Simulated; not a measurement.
# Sr3Ca3Pb: one candidate of a structure search, part 2 of 3

The task: take a trial cell of Sr3Ca3Pb to zero force and stress.

DFT PBE, scalar-relativistic, plane waves, PAW. Earlier steps stand in the parts before.

### Step 3. Rough relaxation on the coarse mesh

The input, input.yaml:

```yaml
crystal:
  lattice:
    - [5.84684289, 0.0, 0.0]
    - [0.0, 5.84684289, 0.0]
    - [0.0, 0.0, 5.84684289]
  atoms:
    - { symbol: Sr, position: [0.5, 0.0, 0.0] }
    - { symbol: Sr, position: [0.0, 0.5, 0.0] }
    - { symbol: Sr, position: [0.0, 0.0, 0.5] }
    - { symbol: Ca, position: [0.0, 0.5, 0.5] }
    - { symbol: Ca, position: [0.5, 0.0, 0.5] }
    - { symbol: Ca, position: [0.5, 0.5, 0.0] }
    - { symbol: Pb, position: [0.0, 0.0, 0.0] }
basis:
  ecutwfc: 420
kpoints:
  mp_grid: { grid: [4, 4, 4] }
hamiltonian:
  xc: pbe
scf:
  occupations: { method: gaussian, width: 0.1 }
  lower_state_search: "off"
output:
  forces: true
  stress: true
  eigenvalues: true
relax:
  adjacent_minimum: "off"
  f_tol: 0.04
  max_steps: 70
  cell: { stress_tol: 0.4 }
```

Launch:

```console
> dft run input.yaml --threads 1 --pin off --max-ram 2048MiB --backend cpu --events-out ev --progress --plain --runs-dir out
```

The log of the run:

```text
Warning: RAYON_NUM_THREADS=1 ignored (pool sized by the plan → 1); use --threads N
Engine: dft, aarch64-unknown-linux-gnu
Pseudopotentials: kind: paw
Pseudopotential: Sr, paw, valence charge 10, recommended cutoff 420 eV (normal), Sr.paw
Pseudopotential: Ca, paw, valence charge 10, recommended cutoff 420 eV (normal), Ca.paw
Pseudopotential: Pb, paw, valence charge 14, recommended cutoff 420 eV (normal), Pb.paw
Functional definition: PBE
  parameter kappa = 0.804
  parameter beta = 0.06672455060314922
  exchange = pbe_x(kappa = kappa, mu = beta*pi^2/3)
  correlation = pbe_c(beta = beta)
Crystal: 7 atoms, lattice volume = 199.878 Å³
Basis set: ecut = 420 eV, 3887 PW (Γ), exchange–correlation on 80×80×80 points (8 copies of the dense FFT grid, shifted against one another)
Bands: 45, of which v1, the nominal top of the filled ones, is band 37 counted from 1 (36 counted from 0)
Symmetry: 48 space group operations
Space group: Pm-3m (ITA 221), of the structure as read, at distance tolerance 5.8e-5 Å
k-points: 10 of 64
Non-local potential: Sr, projectors of the file, l = 0: 3, l = 1: 2, l = 2: 2
Non-local potential: Ca, projectors of the file, l = 0: 3, l = 1: 2, l = 2: 2
Non-local potential: Pb, projectors of the file, l = 0: 2, l = 1: 2, l = 2: 2, l = 3: 2
PAW form: soft (Blöchl's): semilocal exchange-correlation on the pseudo side does not see the compensation charge
PAW one-centre angular grid: Sr, 110 points (default); XC on 64 Gauss nodes
PAW one-centre angular grid: Ca, 110 points (default); XC on 64 Gauss nodes
PAW one-centre angular grid: Pb, 590 points (default); XC on 64 Gauss nodes
Initial density: superposition of atomic densities (neutral atoms: chi_scale 0, normalization atom), corrected by the library's trained network
Initial wavefunctions: pseudopotential atomic-orbital guess
Functional: x = pbe(κ = 0.804, μ = 0.2195149727645171), c = pbe(β = 0.06672455060314922)
SCF iter   1: F=—  HF=-27981.811061 eV  |F-HF|=—  |Δ(HF+E_count)|=         —  Δρ=4.71e-3  dr2=1.14e-1  ethr=1.77e-3  ⟨swp⟩=14.1  Hψ=2740  notcnv=0
preconditioner: auto → Resta (q_TF=auto, 2.312 Å⁻¹)  ε∞=11.0  [insulator: Δε(μ)=0.179 eV  Ē_g=3.325 eV  σ=0.100 eV  W_gap=0.52  n_scr=32 (ndim 8)  ℏωp=10.5 eV  f_vac=0.000  D(μ)=5.03/eV (n_scr^D=26)  ε∞_Penn≈11.0]
SCF iter   2: F=—  HF=-27981.798568 eV  |F-HF|=—  |Δ(HF+E_count)|=   1.25e-2  Δρ=2.77e-3  dr2=3.77e-2  ethr=1.54e-4  ⟨swp⟩=2.1  Hψ=578  notcnv=0  defer=4
SCF iter   3: F=—  HF=-27981.791474 eV  |F-HF|=—  |Δ(HF+E_count)|=   7.09e-3  Δρ=5.02e-4  dr2=8.28e-4  ethr=5.10e-5  ⟨swp⟩=2.0  Hψ=495  notcnv=0  defer=5
SCF iter   4: F=—  HF=-27981.791472 eV  |F-HF|=—  |Δ(HF+E_count)|=   1.34e-6  Δρ=1.17e-4  dr2=3.39e-5  ethr=1.12e-6  ⟨swp⟩=3.1  Hψ=805  notcnv=0  defer=5
SCF iter   5: F=—  HF=-27981.791376 eV  |F-HF|=—  |Δ(HF+E_count)|=   9.63e-5  Δρ=2.95e-5  dr2=1.85e-6  ethr=4.58e-8  ⟨swp⟩=2.0  Hψ=752  notcnv=0  defer=6
SCF iter   6: F=—  HF=-27981.791376 eV  |F-HF|=—  |Δ(HF+E_count)|=   2.38e-7  Δρ=7.52e-6  dr2=1.85e-7  ethr=2.50e-9  ⟨swp⟩=2.2  Hψ=603  notcnv=0  defer=6
SCF iter   7: F=-27981.791376 eV  HF=-27981.791376 eV  |F-HF|=5.28e-9  |Δ(HF+E_count)|=   2.76e-9  Δρ=1.55e-6  dr2=1.16e-8  ethr=1.35e-10  ⟨swp⟩=14.0  Hψ=2387  notcnv=0
SCF 1 converged in 7 iterations: F = -27981.791376 eV  dr2 = 1.16e-8
relax step   1: F+E_penalty+E_count = -27981.79137641 eV  Δ(F+E_penalty+E_count) = +0.000e0 eV  max|allowed force component| = 3.174e-29 eV/Å  Δτ_max = 0.0000 Å  P = +16.331 GPa  Ω = 199.878 Å³  (7 SCF iters, dr2 threshold 1.00e-7 eV, accepted)
Crystal: 7 atoms, lattice volume = 230.558 Å³
Basis set: ecut = 420 eV, 4457 PW (Γ), exchange–correlation on 80×80×80 points (8 copies of the dense FFT grid, shifted against one another)
Initial density: handed on by an earlier stage of this run
Initial wavefunctions: those handed on with the density
iter 1 solved again at ethr=6.39e-4 eV; its pass at ethr=3.10e-3 eV (dr2=4.73e-1 eV) is discarded
SCF iter   1: F=—  HF=-27984.291200 eV  |F-HF|=—  |Δ(HF+E_count)|=         —  Δρ=7.44e-3  dr2=4.91e-1  ethr=6.39e-4  ⟨swp⟩=1.3  Hψ=2396  notcnv=0
preconditioner: auto → Kerker (q_TF=auto, 2.258 Å⁻¹)  [metal: Δε(μ)=0.060 eV  Ē_g=3.290 eV  σ=0.100 eV  W_gap=0.33  n_scr=32 (ndim 8)  ℏωp=9.8 eV  f_vac=0.001  D(μ)=6.30/eV (n_scr^D=32)]
SCF iter   2: F=—  HF=-27984.208152 eV  |F-HF|=—  |Δ(HF+E_count)|=   8.30e-2  Δρ=4.08e-3  dr2=1.41e-1  ethr=6.39e-4  ⟨swp⟩=2.3  Hψ=545  notcnv=0
SCF iter   3: F=—  HF=-27984.179228 eV  |F-HF|=—  |Δ(HF+E_count)|=   2.89e-2  Δρ=7.64e-4  dr2=1.00e-3  ethr=1.91e-4  ⟨swp⟩=2.4  Hψ=615  notcnv=0
SCF iter   4: F=—  HF=-27984.179998 eV  |F-HF|=—  |Δ(HF+E_count)|=   7.70e-4  Δρ=2.41e-4  dr2=1.95e-4  ethr=1.35e-6  ⟨swp⟩=2.3  Hψ=671  notcnv=0
SCF iter   5: F=—  HF=-27984.180161 eV  |F-HF|=—  |Δ(HF+E_count)|=   1.64e-4  Δρ=9.13e-5  dr2=3.26e-5  ethr=2.64e-7  ⟨swp⟩=2.0  Hψ=564  notcnv=0
SCF iter   6: F=—  HF=-27984.180167 eV  |F-HF|=—  |Δ(HF+E_count)|=   5.24e-6  Δρ=3.11e-5  dr2=5.80e-6  ethr=4.41e-8  ⟨swp⟩=2.0  Hψ=559  notcnv=0
SCF iter   7: F=—  HF=-27984.180167 eV  |F-HF|=—  |Δ(HF+E_count)|=   4.84e-7  Δρ=1.10e-5  dr2=8.44e-7  ethr=7.84e-9  ⟨swp⟩=2.0  Hψ=601  notcnv=0
SCF iter   8: F=-27984.180167 eV  HF=-27984.180167 eV  |F-HF|=3.63e-8  |Δ(HF+E_count)|=   7.41e-9  Δρ=3.67e-6  dr2=8.21e-8  ethr=9.46e-10  ⟨swp⟩=10.4  Hψ=1975  notcnv=0
SCF 2 converged in 8 iterations: F = -27984.180167 eV  dr2 = 8.21e-8
relax step   2: F+E_penalty+E_count = -27984.18016712 eV  Δ(F+E_penalty+E_count) = -2.389e0 eV  max|allowed force component| = 3.832e-29 eV/Å  Δτ_max = 0.0000 Å  P = +9.311 GPa  Ω = 230.558 Å³  energy of the carried Pulay correction = -1.467e-3 eV  (8 SCF iters, dr2 threshold 7.00e-7 eV, accepted)
Crystal: 7 atoms, lattice volume = 264.227 Å³
Basis set: ecut = 420 eV, 5137 PW (Γ), exchange–correlation on 80×80×80 points (8 copies of the dense FFT grid, shifted against one another)
iter 1 solved again at ethr=7.26e-4 eV; its pass at ethr=3.10e-3 eV (dr2=5.38e-1 eV) is discarded
SCF iter   1: F=—  HF=-27985.746289 eV  |F-HF|=—  |Δ(HF+E_count)|=         —  Δρ=7.08e-3  dr2=5.67e-1  ethr=7.26e-4  ⟨swp⟩=1.0  Hψ=2332  notcnv=0
preconditioner: auto → Kerker (q_TF=auto, 2.207 Å⁻¹)  [metal: Δε(μ)=0.047 eV  Ē_g=3.152 eV  σ=0.100 eV  W_gap=0.26  n_scr=56 (ndim 8)  ℏωp=9.1 eV  f_vac=0.003  D(μ)=11.64/eV (n_scr^D=92)]
SCF iter   2: F=—  HF=-27985.656854 eV  |F-HF|=—  |Δ(HF+E_count)|=   8.94e-2  Δρ=3.76e-3  dr2=1.55e-1  ethr=7.26e-4  ⟨swp⟩=2.3  Hψ=555  notcnv=0
SCF iter   3: F=—  HF=-27985.627818 eV  |F-HF|=—  |Δ(HF+E_count)|=   2.90e-2  Δρ=7.31e-4  dr2=1.40e-3  ethr=2.09e-4  ⟨swp⟩=2.6  Hψ=626  notcnv=0
SCF iter   4: F=—  HF=-27985.628375 eV  |F-HF|=—  |Δ(HF+E_count)|=   5.57e-4  Δρ=1.80e-4  dr2=1.91e-4  ethr=1.89e-6  ⟨swp⟩=2.2  Hψ=600  notcnv=0
SCF iter   5: F=—  HF=-27985.629266 eV  |F-HF|=—  |Δ(HF+E_count)|=   8.91e-4  Δρ=7.73e-5  dr2=5.63e-5  ethr=2.58e-7  ⟨swp⟩=2.0  Hψ=518  notcnv=0
SCF iter   6: F=—  HF=-27985.629276 eV  |F-HF|=—  |Δ(HF+E_count)|=   1.05e-5  Δρ=2.16e-5  dr2=3.53e-6  ethr=7.60e-8  ⟨swp⟩=2.0  Hψ=508  notcnv=0
SCF iter   7: F=-27985.629277 eV  HF=-27985.629277 eV  |F-HF|=1.81e-8  |Δ(HF+E_count)|=   6.17e-7  Δρ=8.66e-6  dr2=3.97e-7  ethr=9.46e-10  ⟨swp⟩=11.3  Hψ=2210  notcnv=0
SCF 3 converged in 7 iterations: F = -27985.629277 eV  dr2 = 3.97e-7
relax step   3: F+E_penalty+E_count = -27985.62927693 eV  Δ(F+E_penalty+E_count) = -1.449e0 eV  max|allowed force component| = 2.971e-29 eV/Å  Δτ_max = 0.0000 Å  P = +4.931 GPa  Ω = 264.227 Å³  energy of the carried Pulay correction = -2.855e-3 eV  (7 SCF iters, dr2 threshold 7.00e-7 eV, accepted)
[... 13 lines left out ...]
relax step   4: F+E_penalty+E_count = -27986.42085574 eV  Δ(F+E_penalty+E_count) = -7.916e-1 eV  max|allowed force component| = 6.848e-29 eV/Å  Δτ_max = 0.0000 Å  P = +2.152 GPa  Ω = 301.025 Å³  energy of the carried Pulay correction = -4.164e-3 eV  (8 SCF iters, dr2 threshold 7.00e-7 eV, accepted)
[... 13 lines left out ...]
relax step   5: F+E_penalty+E_count = -27986.66506887 eV  Δ(F+E_penalty+E_count) = -2.442e-1 eV  max|allowed force component| = 3.694e-29 eV/Å  Δτ_max = 0.0000 Å  P = +0.069 GPa  Ω = 337.295 Å³  energy of the carried Pulay correction = -5.284e-3 eV  (7 SCF iters, dr2 threshold 7.00e-7 eV, accepted)
[... 11 lines left out ...]
relax step   6: F+E_penalty+E_count = -27986.78800360 eV  Δ(F+E_penalty+E_count) = -1.229e-1 eV  max|allowed force component| = 1.939e-29 eV/Å  Δτ_max = 0.0000 Å  P = +0.701 GPa  Ω = 337.295 Å³  stress off target by 7.01e-1 GPa  SCF on the basis re-selected at this cell (its energy is not comparable with the rows above)  (6 SCF iters)
[... 13 lines left out ...]
relax step   7: F+E_penalty+E_count = -27986.82676850 eV  Δ(F+E_penalty+E_count) = -3.876e-2 eV  max|allowed force component| = 1.491e-29 eV/Å  Δτ_max = 0.0000 Å  P = +0.222 GPa  Ω = 351.186 Å³  energy of the carried Pulay correction = -4.843e-4 eV  (6 SCF iters, dr2 threshold 7.00e-7 eV, accepted)
iter 1 solved again at ethr=2.47e-6 eV; its pass at ethr=3.10e-3 eV (dr2=1.83e-3 eV) is discarded
SCF iter   1: F=—  HF=-27986.827096 eV  |F-HF|=—  |Δ(HF+E_count)|=         —  Δρ=3.56e-5  dr2=9.06e-7  ethr=2.47e-6  ⟨swp⟩=5.0  Hψ=3764  notcnv=0
eigensolver tolerance schedule: the retry pair's looser diagonalisation over-reported the residual by 2014.57 of it (diagonalisation noise at an unbounded share of the residual, at the tolerance the schedule requests for it); recorded, not acted on — ethr = c·dr2/N_el stays at c = 1.0e-1
preconditioner: auto → Kerker (q_TF=auto, 2.105 Å⁻¹)  [metal: Δε(μ)=0.027 eV  Ē_g=1.866 eV  σ=0.100 eV  W_gap=0.15  n_scr=56 (ndim 8)  ℏωp=7.4 eV  f_vac=0.004  D(μ)=11.21/eV (n_scr^D=80)]
SCF iter   2: F=—  HF=-27986.827243 eV  |F-HF|=—  |Δ(HF+E_count)|=   1.46e-4  Δρ=1.70e-5  dr2=3.17e-7  ethr=1.22e-9  ⟨swp⟩=3.7  Hψ=1049  notcnv=0
SCF iter   3: F=—  HF=-27986.827244 eV  |F-HF|=—  |Δ(HF+E_count)|=   1.21e-6  Δρ=3.39e-6  dr2=8.47e-8  ethr=4.28e-10  ⟨swp⟩=2.2  Hψ=780  notcnv=0
SCF iter   4: F=—  HF=-27986.827244 eV  |F-HF|=—  |Δ(HF+E_count)|=   3.53e-8  Δρ=1.41e-6  dr2=2.95e-8  ethr=1.14e-10  ⟨swp⟩=2.0  Hψ=504  notcnv=0
SCF iter   5: F=-27986.827244 eV  HF=-27986.827244 eV  |F-HF|=3.09e-10  |Δ(HF+E_count)|=   8.18e-9  Δρ=8.40e-7  dr2=3.70e-9  ethr=6.05e-12  ⟨swp⟩=5.7  Hψ=1785  notcnv=0
SCF 8 converged in 5 iterations: F = -27986.827244 eV  dr2 = 3.70e-9
relax step   8: F+E_penalty+E_count = -27986.82724409 eV  Δ(F+E_penalty+E_count) = -4.756e-4 eV  max|allowed force component| = 2.005e-29 eV/Å  Δτ_max = 0.0000 Å  P = +0.222 GPa  Ω = 351.186 Å³  stress off target by 2.22e-1 GPa  SCF on the basis re-selected at this cell (its energy is not comparable with the rows above)  (5 SCF iters)
basis re-selected at this cell: Δ(F+E_penalty+E_count) = -4.756e-4 eV, ΔP = -0.000 GPa vs the last step (what re-selecting the basis moved, of the pressure what is left beyond the Pulay correction that the steps carried, after the strain that the cell walked since its last selection, with what the two solves' SCF thresholds leave and, on support functions, any second-order correction that the steps lacked; it is no measure of the basis error at this ecutwfc). This SCF's stress stands 2.22e-1 GPa from its target on what of the cell is left free (relax.cell.stress_tol is 4.00e-1 GPa) and its largest allowed force component is 2.00e-29 eV/Å (relax.f_tol is 4.00e-2 eV/Å): within both
SCF converged after 5 iterations
Free energy (F): -27986.827244 eV
Harris-Foulkes:  -27986.827244 eV  (|F-HF|=3.09e-10)
Internal energy: -27986.771165 eV  (E = F + TS)
E sigma→0 (E₀):  -27986.799205 eV
Entropy (-TS):   -0.056079 eV (-8.011 meV/atom)
Fermi energy:    4.687749 eV
--- Per-component energies (eV) ---
  E_band       = -1079.117931
  E_kinetic    = 1844.032694
  E_local      = -6825.527314  (includes V_loc(G=0)·N_el)
  E_nonlocal   = 1147.558519
  E_hartree    = 2263.315706
  E_xc         = -1141.390046
  E_vxc        = -1117.741976  (∫ρ·V_xc dr)
  E_paw        = -21066.564426  (= ΣΔE_a)
  E_vpaw       = -654.073588  (= ΣTr[D̂ρ^β])
  E_aug_tail   = 0.000027  (compensation charges beyond the density's cutoff)
  E_ewald      = -4208.196326
  E_smearing   = -0.056079  (= −TS)
  E_closure    = 0.000000  (closes the sum)
  Σ components = -27986.827244   (vs F -27986.827244, Δ=0.00e0)
--- Forces (eV/Å), atoms counted from 1 ---
  atom   1  Sr     0.00000000    -0.00000000    -0.00000000
  atom   2  Sr     0.00000000    -0.00000000     0.00000000
  atom   3  Sr    -0.00000000     0.00000000     0.00000000
  atom   4  Ca     0.00000000     0.00000000     0.00000000
  atom   5  Ca    -0.00000000     0.00000000     0.00000000
  atom   6  Ca     0.00000000     0.00000000     0.00000000
  atom   7  Pb    -0.00000000    -0.00000000     0.00000000
  max |Σ_I F_I| component: 2.17e-29 eV/Å
--- Stress (GPa, compression-positive) ---
        0.221925      -0.000000      -0.000000
       -0.000000       0.221925       0.000000
       -0.000000       0.000000       0.221925
  P = ⅓ Tr σ = 0.2219 GPa (2.219 kbar)
--- Band table (eV; the first three rows and the last of 10) ---
  k-point 0: bands = ["-38.0570", "-38.0566", "-38.0566", "-31.6040", "-31.6027", "-31.6027", "-19.0751", "-19.0751", "-19.0751", "-19.0742", "-19.0742", "-19.0742", "-18.9777", "-18.9777", "-18.9777", "-13.6820", "-13.6820", "-13.6820", "-13.6776", "-13.6776", "-13.6776", "-13.5171", "-13.5171", "-13.5171", "-11.6866", "-11.6866", "-11.6427", "-11.6427", "-11.6427", "-3.3033", "1.8140", "3.6296", "3.6296", "3.8850", "3.8850", "3.8850", "4.5901", "4.5901", "4.5901", "5.2361", "5.2361", "5.5244", "5.6123", "5.6123", "5.6123"]
  k-point 1: bands = ["-38.0569", "-38.0566", "-38.0566", "-31.6039", "-31.6029", "-31.6027", "-19.0749", "-19.0749", "-19.0743", "-19.0743", "-19.0733", "-19.0726", "-18.9778", "-18.9778", "-18.9778", "-13.6864", "-13.6824", "-13.6814", "-13.6814", "-13.6782", "-13.6782", "-13.5261", "-13.5175", "-13.5175", "-11.6866", "-11.6759", "-11.6427", "-11.6422", "-11.6422", "-3.2571", "1.9037", "2.9528", "3.8233", "3.8233", "3.9138", "4.4601", "4.6355", "4.6355", "4.7065", "5.1313", "5.1872", "5.3942", "5.4211", "5.7359", "5.7980"]
  k-point 2: bands = ["-38.0568", "-38.0567", "-38.0566", "-31.6037", "-31.6031", "-31.6028", "-19.0746", "-19.0746", "-19.0746", "-19.0746", "-19.0716", "-19.0709", "-18.9779", "-18.9778", "-18.9778", "-13.6908", "-13.6872", "-13.6799", "-13.6799", "-13.6798", "-13.6798", "-13.5351", "-13.5178", "-13.5178", "-11.6866", "-11.6654", "-11.6427", "-11.6417", "-11.6417", "-3.2090", "1.9666", "2.6811", "3.7703", "3.7703", "4.3793", "4.4692", "4.6698", "4.6698", "4.7669", "4.9771", "5.0802", "5.2479", "5.5178", "6.0053", "6.0128"]
  k-point 9: bands = ["-38.0567", "-38.0567", "-38.0567", "-31.6033", "-31.6033", "-31.6033", "-19.0729", "-19.0729", "-19.0729", "-19.0695", "-19.0695", "-19.0695", "-18.9819", "-18.9757", "-18.9757", "-13.7012", "-13.7012", "-13.7012", "-13.6780", "-13.6780", "-13.6780", "-13.5530", "-13.5267", "-13.5267", "-11.6545", "-11.6545", "-11.6408", "-11.6408", "-11.6408", "-3.0257", "2.7543", "2.7543", "2.7543", "3.6537", "3.6537", "3.6537", "3.9996", "5.4533", "5.5248", "5.5248", "5.5248", "6.1257", "6.1257", "6.1257", "6.1670"]
--- Relaxed structure (6 steps of the walk, 6 accepted, 2 SCFs on fresh bases) ---
  F+E_penalty+E_count = -27986.82724409 eV   max|allowed force component| = 2.005e-29 eV/Å   (the final SCF, on the basis selected at the relaxed cell)
  cell:  # Å, volume = 351.1862 Å³
    - [7.0552510830504875, -1.181437650260045e-32, 2.5679065925163153e-33]
    - [-1.232795782110371e-32, 7.0552510830504875, -1.4123486258839729e-33]
    - [1.540743955509789e-33, -1.4123486258839729e-33, 7.0552510830504875]
  atoms:
    - { symbol: Sr, position: [0.5, 9.8015627448501e-47, -1.2358864019466313e-47] }
    - { symbol: Sr, position: [-9.75024566241633e-48, 0.5, -1.176016472440566e-47] }
    - { symbol: Sr, position: [5.080391160943245e-47, -1.6160604543101452e-46, 0.5] }
    - { symbol: Ca, position: [-2.06786460090413e-46, 0.5, 0.5] }
    - { symbol: Ca, position: [0.5, -1.7984499181268366e-46, 0.5] }
    - { symbol: Ca, position: [0.5, 0.5, 2.259020732969924e-47] }
    - { symbol: Pb, position: [-1.0211281717166762e-46, 1.3110162283238657e-46, 1.5068383411492532e-47] }
```

Wall time 64 s (1 thread of Arm Neoverse V1, shared host); peak memory 0.54 GiB.

The steps of the relaxation:

| step | E - E(step 1) (eV/cell) | largest force component (eV/Å) | pressure (GPa) | volume (Å³) |
| --- | --- | --- | --- | --- |
| 1 | 0.0000 | 0.0000 | 16.33 | 199.88 |
| 2 | -2.3888 | 0.0000 | 9.31 | 230.56 |
| 3 | -3.8379 | 0.0000 | 4.93 | 264.23 |
| 4 | -4.6295 | 0.0000 | 2.15 | 301.02 |
| 5 | -4.8737 | 0.0000 | 0.07 | 337.30 |
| 6 | -4.9966 | 0.0000 | 0.70 | 337.30 |
| 7 | -5.0354 | 0.0000 | 0.22 | 351.19 |
| 8 | -5.0359 | 0.0000 | 0.22 | 351.19 |

Step 1 is the start. Steps 6, 8 each repeat the geometry before them on a plane-wave basis chosen anew, so the energy can jump there without any move.

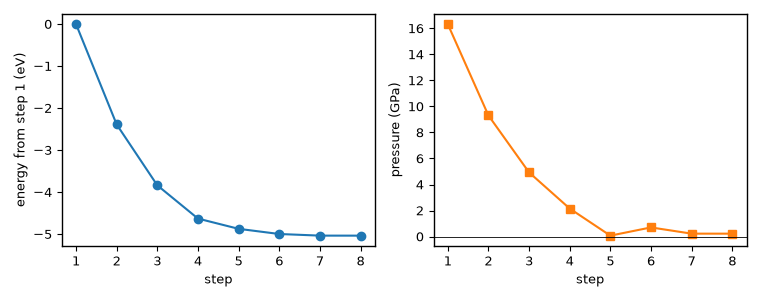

Energy and pressure along the relaxation.

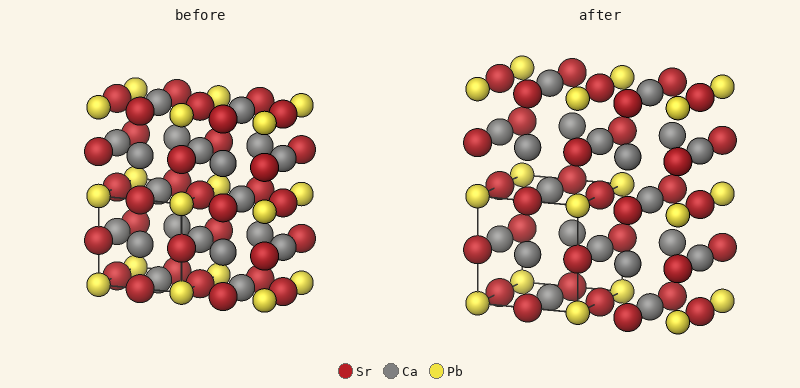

The structure before (left) and after (right) the relaxation, drawn at the same scale.

|  | before | after | change |
| --- | --- | --- | --- |
| a (Å) | 5.847 | 7.055 | +20.7 % |
| b (Å) | 5.847 | 7.055 | +20.7 % |
| c (Å) | 5.847 | 7.055 | +20.7 % |
| volume (Å³/atom) | 28.55 | 50.17 | +75.7 % |
| shortest distance (Å) | 2.923 | 3.528 | +20.7 % |
| space group (0.01 Å) | Pm-3m | Pm-3m | same |

The run keeps the 48 symmetry operations of the start, so it could not have lowered the symmetry.

(Part 2 of 3 ends here.)
